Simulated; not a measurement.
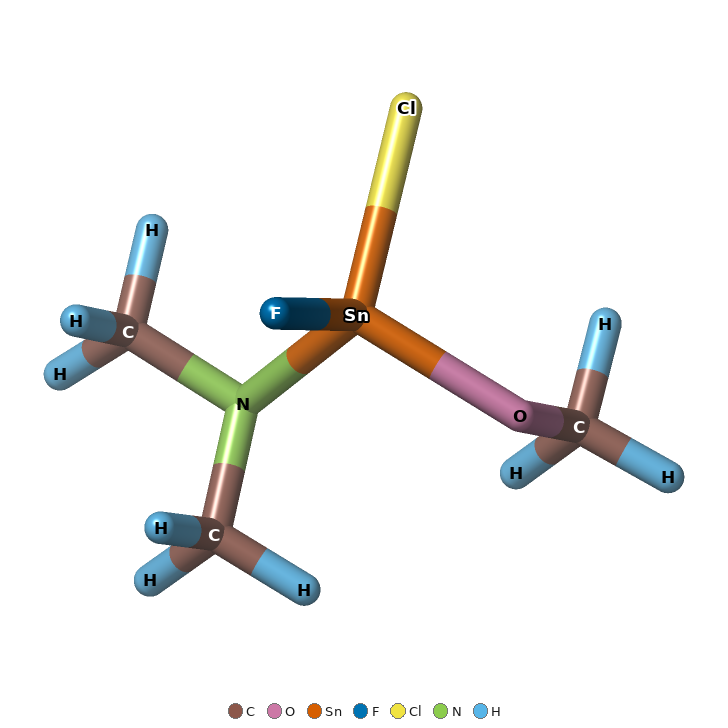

Starting geometry of the run.

Input file:

```yaml
crystal:
  periodic: [false, false, false]
  atoms:
    - {symbol: C, position_ang: [2.092800, 1.557000, 0.855500]}
    - {symbol: O, position_ang: [1.922300, 0.306400, 1.370400]}
    - {symbol: Sn, position_ang: [-0.031800, -0.197900, 1.267600]}
    - {symbol: F, position_ang: [-0.139900, -2.009000, 1.921800]}
    - {symbol: Cl, position_ang: [-1.266800, 1.250900, 2.609500]}
    - {symbol: N, position_ang: [-0.657500, -0.066600, -0.682400]}
    - {symbol: C, position_ang: [0.159000, -1.010800, -1.487600]}
    - {symbol: C, position_ang: [-2.035200, -0.437400, -0.726100]}
    - {symbol: H, position_ang: [1.464500, 2.347200, 1.489500]}
    - {symbol: H, position_ang: [1.722800, 1.628500, -0.195800]}
    - {symbol: H, position_ang: [3.100300, 1.905900, 0.902900]}
    - {symbol: H, position_ang: [1.222700, -0.714500, -1.440000]}
    - {symbol: H, position_ang: [-0.018900, -2.030500, -1.136900]}
    - {symbol: H, position_ang: [-0.218700, -0.955300, -2.535600]}
    - {symbol: H, position_ang: [-2.457300, -0.415100, -1.757500]}
    - {symbol: H, position_ang: [-2.657500, 0.294800, -0.090200]}
    - {symbol: H, position_ang: [-2.219900, -1.454100, -0.324900]}
basis:
  gaussian: {orbitals: def2-SVP}
hamiltonian: {xc: pbe, dispersion: d4}
relax: {f_tol: 0.03, max_steps: 200}
```

What the program printed (its end):

```
1945 factors; their error is unknown
mean field -27840.01331723 eV, -1023.1016187694 hartree, gradient 2.2e-5 eV, S^2 0.000000; 1 other end points of the search recorded, 0 dependent functions left out
the calculation of the forces begins
reference -27840.01336305 eV, -1023.1016204534 hartree; 45, 45 occupied and 128, 128 virtual orbitals, 1945 factors
Total energy: -27840.46000524 eV, -1023.1180342509 hartree
Atom 0 at     2.167657     1.729261     0.890199 Å, force     0.003631    -0.002777    -0.002465 eV/Å
Atom 1 at     1.900921     0.383220     1.264168 Å, force     0.004503    -0.004138    -0.006182 eV/Å
Atom 2 at    -0.000013    -0.220564     1.319753 Å, force     0.004936     0.022350     0.006048 eV/Å
Atom 3 at     0.087812    -1.891619     2.336523 Å, force    -0.002247    -0.011928     0.007350 eV/Å
Atom 4 at    -1.368116     1.285088     2.515067 Å, force    -0.002436    -0.001857     0.001075 eV/Å
Atom 5 at    -0.734999    -0.364250    -0.582974 Å, force    -0.004037     0.001522    -0.006546 eV/Å
Atom 6 at     0.079621    -1.126740    -1.518418 Å, force    -0.003997     0.000971    -0.003467 eV/Å
Atom 7 at    -2.171156    -0.518295    -0.751009 Å, force    -0.002785    -0.003592    -0.001638 eV/Å
Atom 8 at     1.672518     2.472067     1.557097 Å, force    -0.002081     0.001075     0.004355 eV/Å
Atom 9 at     1.869016     1.957089    -0.159995 Å, force     0.001839     0.000036     0.001413 eV/Å
Atom 10 at     3.265124     1.881751     0.971780 Å, force    -0.002933     0.001465    -0.000755 eV/Å
Atom 11 at     1.157209    -0.968243    -1.308165 Å, force     0.004792     0.000878     0.002084 eV/Å
Atom 12 at    -0.121217    -2.226101    -1.508037 Å, force     0.002194    -0.004696    -0.001142 eV/Å
Atom 13 at    -0.114122    -0.765619    -2.554861 Å, force     0.000604    -0.000257    -0.001720 eV/Å
Atom 14 at    -2.469251    -0.124763    -1.750171 Å, force     0.001366    -0.000317    -0.003011 eV/Å
Atom 15 at    -2.714882     0.074063     0.012139 Å, force    -0.002392     0.003439     0.004633 eV/Å
Atom 16 at    -2.525222    -1.576845    -0.692897 Å, force    -0.000957    -0.002173    -0.000031 eV/Å
Dipole moment:    -0.082925     0.198883    -0.672796 e Å
```

The run behind this (17 atoms in its input) took 24 s on one NVIDIA H100 GPU, with 3 threads (processor not recorded). The GPU was shared, so the time is rough. The program was a development build.
